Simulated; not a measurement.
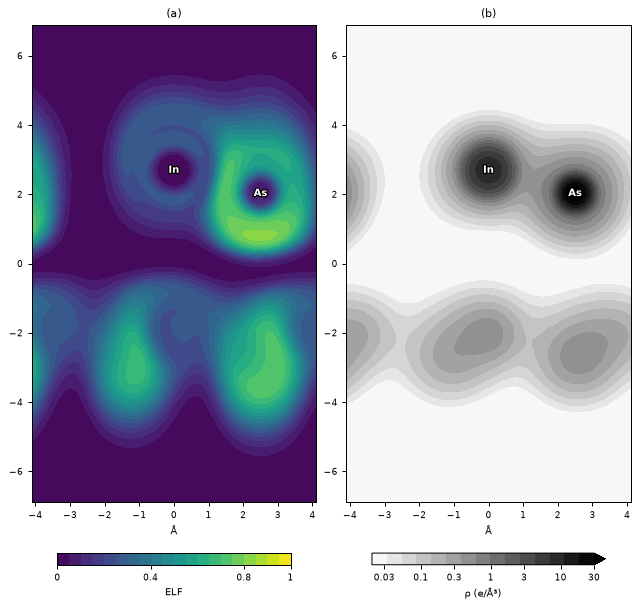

*InAs (slab). (a) ELF; (b) valence charge density (pseudo) on the (110) plane of the calculation cell, a cut from vacuum to vacuum.*

A point of a scan over the structure, not its minimum; PAW files of the earlier set (soft_1).

The calculation used DFT PBE+D3(BJ), scalar-relativistic, plane waves, PAW.

In a PAW calculation such maps are meaningful between the atoms, not at the nuclei.

Q: Describe what can be read from this map.

A:
- The section cuts through In and As sites.
- In–As (2.59 Å): ρ is about 0.43 e/Å³ halfway; the ELF is about 0.55 at the midpoint.
- The density dies away to nearly zero in the vacuum.
- The ELF also peaks beside As, away from the bonds: lone-pair regions.

Timing: the PBE+D3(BJ) single point behind this (4 atoms in its input) needed 27 s (wall time) on one thread of Arm Neoverse V1, with a peak memory of 0.49 GiB. The host was shared, and the program was a development build.
